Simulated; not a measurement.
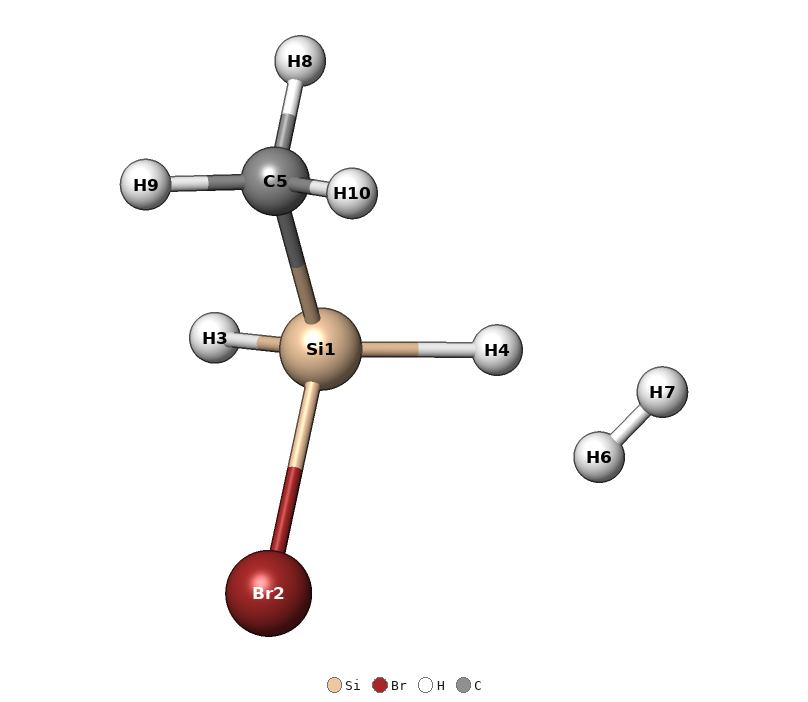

Harmonic vibrations computed with RKS PBE0-D4/def2-TZVP at a stationary point of the same level.

### How many imaginary frequencies does it have?

A minimum: no imaginary frequency, and the lowest mode lies at 51 cm⁻¹.

### How many vibrational modes are there, and where do they lie?

24 modes: 51, 66, 121, 156, 166, 176, 210, 412, 485, 653, 692, 749, 883, 896, 953, 1277, 1441, 1448, 2237, 2245, 3053, 3138, 3153, 4394 cm⁻¹.

Run time: a run of the PBE0-D4/def2-TZVP vibrational analysis behind this (10 atoms in its input) needed 96 s of wall time on 4 threads of Arm Neoverse V2. The host was shared, so the time is rough. The program was a development build.
